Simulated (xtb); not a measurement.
# Optimise calculation, with input and output: CH₅Se₂Si (charge −1)

CH₅Se₂Si, charge −1, set up with GFN0-xTB (xtb 6.7.1).

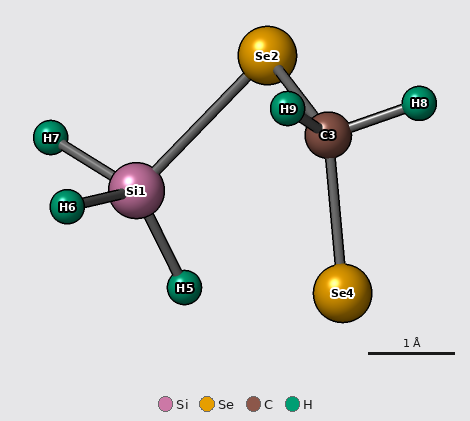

*The input geometry (ball-and-stick view, seen at a tilt; atoms are numbered from 1 in the order of the input).*

## Input (mol.json)
```
{
 "schema_name": "qcschema_molecule",
 "schema_version": 2,
 "symbols": [
  "Si",
  "Se",
  "C",
  "Se",
  "H",
  "H",
  "H",
  "H",
  "H"
 ],
 "geometry": [
  -0.62188241,
  2.42156309,
  -1.50563551,
  2.87950231,
  0.47305703,
  -0.02200586,
  1.03608392,
  -2.30993885,
  1.45776875,
  -1.85192404,
  -3.74056547,
  0.00762882,
  -1.65695911,
  1.18197267,
  -3.55491121,
  -2.40218583,
  2.74377462,
  0.8850589,
  0.08814061,
  5.05947903,
  -2.04365755,
  2.43146525,
  -3.94681017,
  1.53809912,
  0.60901716,
  -1.93614158,
  3.372855
 ],
 "molecular_charge": -1,
 "molecular_multiplicity": 1
}
```

## File xcontrol
```
$fix
   atoms: 1,8
$end
```

Run on 1 thread of Arm Neoverse N1, 98 GiB of memory available, shared host.

Launched with:
```bash
xtb mol.json --pop -I xcontrol --gfn 0 --opt loose -P 1 | tee mol.out
```

## What the program printed
```
* xtb version 6.7.1
########################################################################
[ERROR] Program stopped due to fatal error
-2- reading geometry input 'mol.json' failed
-1- JSON support not enabled
########################################################################
```

## Standard error
```
ERROR STOP
Error termination. Backtrace:
abnormal termination of xtb
```

## What the run reported

| quantity | value |
| --- | --- |
| outcome | refused by the program |

The program refused the input.

Timing: the xtb run behind this (9 atoms in its input) lasted 0.02 s of wall time on one thread of Arm Neoverse N1. The machine was shared with other jobs.
